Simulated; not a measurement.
# NiI₂ monolayer: how its atoms lie

NiI₂ monolayer; a = 3.892 Å in the plane. The atoms were relaxed with LDA+U.

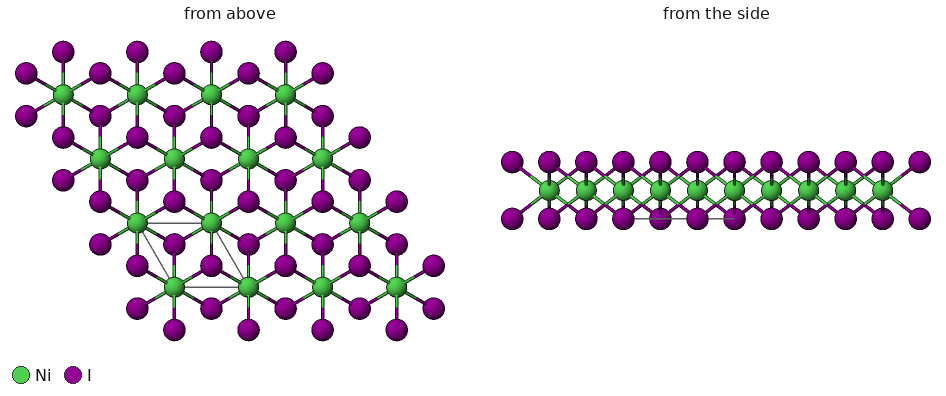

From bottom to top the planes hold I, Ni, I, and the layer measures 2.99 Å from the lowest to the highest nuclei. Each Ni has six I neighbours, 2.70 Å away, at the corners of an octahedron. Seen from above, the upper and lower neighbours of Ni show at different places, turned by about 60°, which tells the octahedron from a prism.

Cost of the run (relaxation of atoms, LDA+U, spin-polarised, NiI2, 3 atoms, k-mesh 8×8×1, cutoff 420 eV): 8.8 s of wall time on 4 threads of Arm Neoverse N1, shared host.
